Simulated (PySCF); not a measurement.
**C$_{6}$H$_{9}$O (doublet): density, localisation and related maps**

```json
{"atom": "C", "x (Å)": "1.9330", "y (Å)": "0.1008", "z (Å)": "0.1606"}
{"atom": "C", "x (Å)": "0.7677", "y (Å)": "-0.7773", "z (Å)": "0.1301"}
{"atom": "C", "x (Å)": "-0.1219", "y (Å)": "-0.6537", "z (Å)": "-1.1091"}
{"atom": "C", "x (Å)": "-1.3913", "y (Å)": "0.0846", "z (Å)": "-0.6556"}
{"atom": "C", "x (Å)": "-0.9598", "y (Å)": "0.8951", "z (Å)": "0.5643"}
{"atom": "C", "x (Å)": "0.0463", "y (Å)": "0.0000", "z (Å)": "1.2518"}
{"atom": "O", "x (Å)": "0.2390", "y (Å)": "-0.1142", "z (Å)": "2.4359"}
{"atom": "H", "x (Å)": "2.7223", "y (Å)": "-0.0693", "z (Å)": "0.8668"}
{"atom": "H", "x (Å)": "1.9383", "y (Å)": "1.0169", "z (Å)": "-0.3991"}
{"atom": "H", "x (Å)": "0.9908", "y (Å)": "-1.7979", "z (Å)": "0.4389"}
{"atom": "H", "x (Å)": "0.3959", "y (Å)": "-0.0804", "z (Å)": "-1.8788"}
{"atom": "H", "x (Å)": "-0.3583", "y (Å)": "-1.6325", "z (Å)": "-1.5229"}
{"atom": "H", "x (Å)": "-2.1551", "y (Å)": "-0.6350", "z (Å)": "-0.3569"}
{"atom": "H", "x (Å)": "-1.8043", "y (Å)": "0.7093", "z (Å)": "-1.4461"}
{"atom": "H", "x (Å)": "-1.7787", "y (Å)": "1.1368", "z (Å)": "1.2399"}
{"atom": "H", "x (Å)": "-0.4715", "y (Å)": "1.8258", "z (Å)": "0.2687"}
```

Geometry: GFN2-xTB.

All numbers below come from UKS B3LYP, pcH-1 on C H O, non-relativistic, mean-field spin-orbit, GIAO (PySCF 2.14.0, density-fitted response routines).

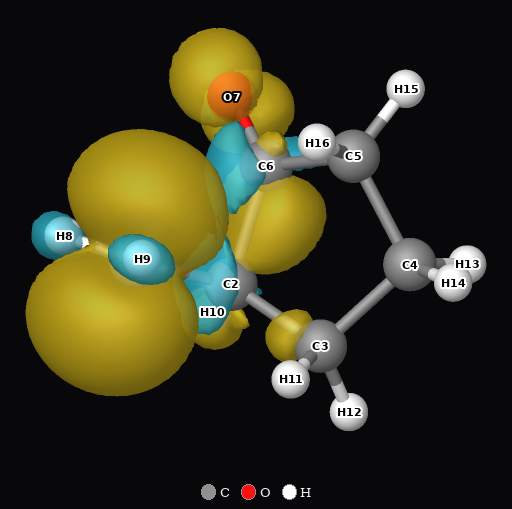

Figure 1. Isosurfaces of the spin density at +0.015 (yellow) and −0.015 e/Å³ (cyan), seen at a tilt.

Question: Describe the spin distribution.

Answer: The unpaired spin (1 electron) lies mostly on C1 (about 0.6) and O7 (about 0.1), in electrons by Hirshfeld's partition.

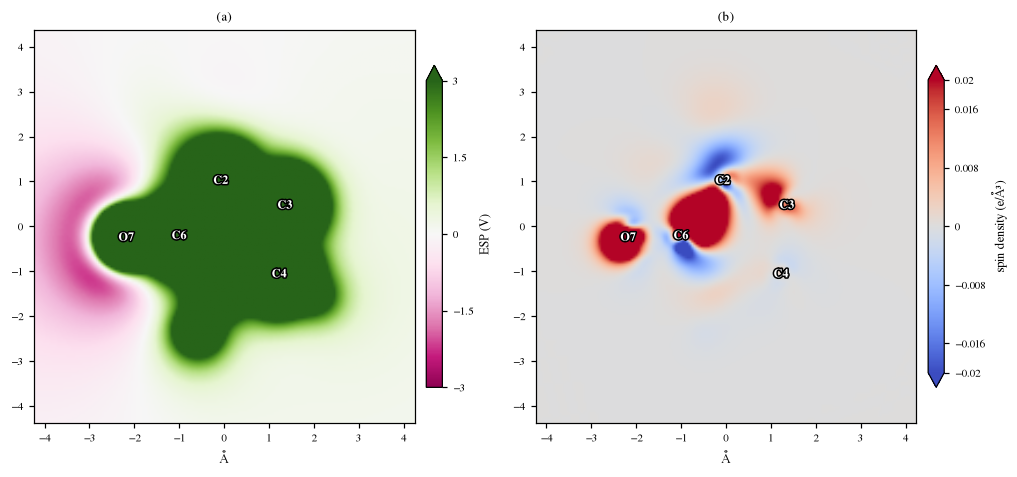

Figure 2. (a) molecular electrostatic potential; (b) spin density (α minus β) on the plane of atoms C2, C3 and C4.

Question: Read the bonding off the picture.

Answer:
- The section cuts through C and O sites.
- In this plane, outside the dense part of the molecule, the potential is most negative (−2.2 V) near O7.

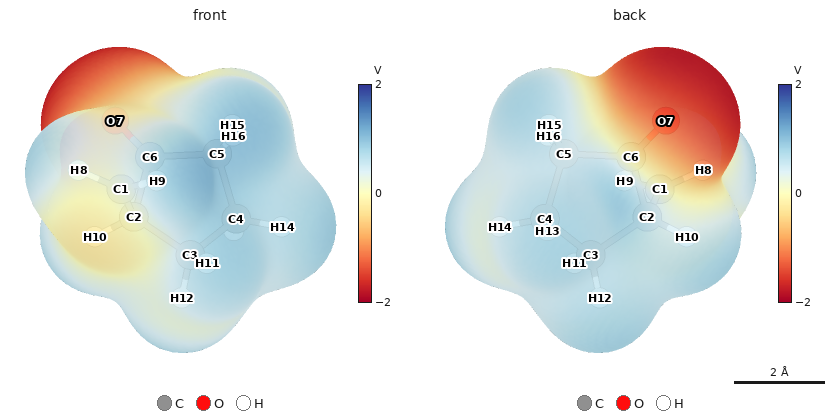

Figure 3. The electrostatic potential painted on the density surface at 0.002 e/bohr³, seen from the front and from behind; red is negative and blue positive.

Question: Which sites attract a positive test charge, and which a negative one?

Answer: A positive charge is drawn to the negative regions and a negative charge to the positive ones. The most negative region (about −1.8 V) lies over O7, the most positive (about +1.1 V) over H9. O7 is a likely acceptor of a hydrogen bond.

The PySCF run behind this (16 atoms in its input) needed 52 s of wall time on one thread of Arm Neoverse V2, with a peak memory of 0.97 GiB. The host was shared with other jobs.
